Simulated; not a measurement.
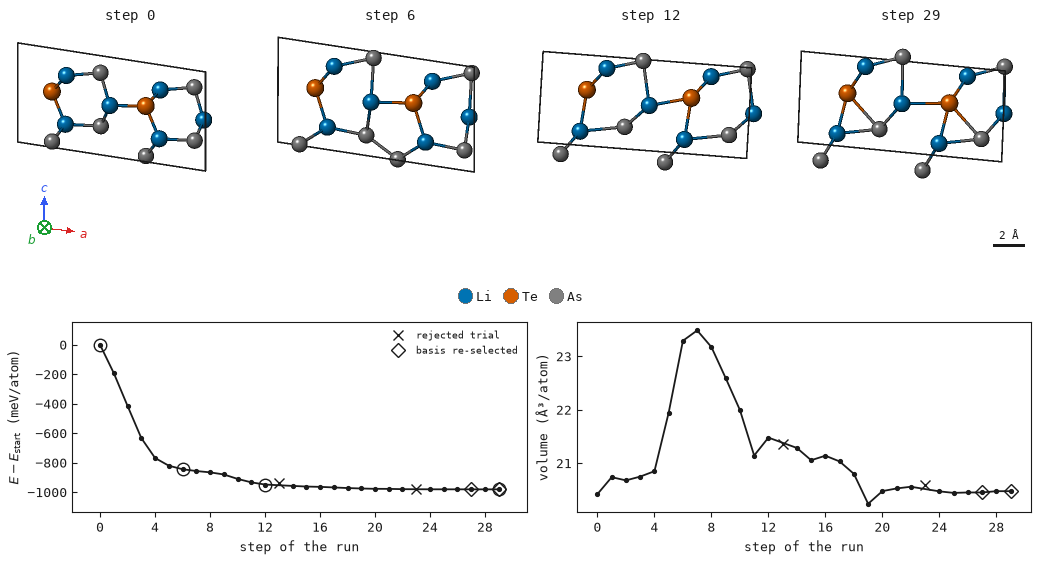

Frames of a relaxation of a crystal of Li3TeAs3 (built on the In3AsSe3-8 type type), marked on the history of the run. A ball-and-stick model of the conventional cell (2 times the calculation's cell), seen along the b axis. Lengths and directions refer to the drawn axes.

The calculation used DFT, PBEsol, plane waves, PAW. (plane-wave cutoff 420 eV; k-point mesh 6 × 6 × 4; occupations fermi dirac; smearing width 0.03 eV; no spin polarisation; cell and atoms relaxed; force threshold 0.01 eV/Å; at most 120 steps)

**What happens along the run?**

After 25 accepted moves (29 points after the start) the energy has fallen by 980 meV per atom. Largest force component: 2.5 eV/Å at the start, 0.0072 eV/Å at the end. Pressure: 5.29 GPa at the start and −0.01 GPa at the end. The line search rejected the trial steps at points 13, 23 of the run. At 2 points the geometry stayed and the basis and grid were re-selected for the new cell (energy shift of 0.2 meV per atom at most each time). The atom that moves furthest relative to the cell is an As atom (1.61 Å along [−1 0 −3]). Largest moves by element: As 1.61 Å, Li 1.15 Å, Te 0.69 Å. The drawn cell changes as follows: a 12.304 → 13.271 Å (+7.9 %), b 3.662 → 3.676 Å (+0.4 %), c 6.421 → 5.887 Å (−8.3 %), β 98.8° → 93.3°; the volume changes by +0.3 %. Near-neighbour distances that change, for instance: As–Li 4.375 → 2.597 Å, As–Li 4.343 → 2.855 Å, As–Li 4.329 → 2.876 Å, As–Li 4.265 → 2.829 Å. New bonds form, among them: As–As (3.62 → 2.79 Å), As–Li (4.26 → 2.83 Å), As–Li (4.33 → 2.88 Å), As–Li (4.34 → 2.86 Å). Among the angles between lasting bonds that change: As–Li–As 108.8° → 169.6°, Te–Li–As 115.5° → 69.7°, Li–As–Li 107.2° → 64.2°. The space group stays Cm (No. 8). The run took 3.2 min on 4 threads of Arm Neoverse V1, with other jobs on the host, peak memory 0.62 GiB. From step 0 to 6: an As atom moves most (0.93 Å), volume +14.0 %, energy −843 meV per atom. From step 6 to 12: a Li atom moves most (0.80 Å), volume −7.8 %, energy −104 meV per atom. From step 12 to 29: an As atom moves most (0.42 Å), volume −4.7 %, energy −32.5 meV per atom.

```
step  E − E(0), meV/atom  largest force component, eV/Å  pressure, GPa  volume, Å³/atom                      note
   0                0.00                         2.5434           5.29           20.424                          
   1             -191.87                         2.7982           2.25           20.741                          
   2             -414.04                         2.9142           0.74           20.681                          
   3             -632.05                         2.2571           0.72           20.752                          
   4             -767.08                         0.9896           3.02           20.852                          
   5             -819.47                         0.8291           2.24           21.948                          
   6             -843.34                         0.2722          -0.57           23.294                          
   7             -855.50                         0.2416          -0.65           23.488                          
   8             -864.51                         0.5283          -0.19           23.176                          
   9             -878.81                         0.5690           0.23           22.596                          
  10             -908.82                         0.8044           0.79           21.998                          
  11             -932.25                         0.5044           1.63           21.146                          
  12             -947.24                         0.3873          -0.69           21.481                          
  13             -938.93                         0.7057          -0.76           21.370                  rejected
  14             -956.36                         0.1980          -0.40           21.288                          
  15             -960.77                         0.2191           0.38           21.058                          
  16             -962.88                         0.1595           0.05           21.143                          
  17             -966.79                         0.0940          -0.16           21.035                          
  18             -970.97                         0.1595          -0.26           20.803                          
  19             -973.89                         0.3129           0.23           20.243                          
  20             -976.22                         0.2377           0.27           20.480                          
  21             -976.54                         0.2201          -0.21           20.530                          
  22             -978.54                         0.0662          -0.14           20.562                          
  23             -978.26                         0.1715          -0.42           20.596                  rejected
  24             -979.45                         0.0281          -0.03           20.476                          
  25             -979.58                         0.0155           0.01           20.447                          
  26             -979.59                         0.0079           0.00           20.455                          
  27             -979.77                         0.0080           0.02           20.455  same geometry, new basis
  28             -979.78                         0.0072          -0.01           20.479                          
  29             -979.78                         0.0072          -0.01           20.479  same geometry, new basis
```
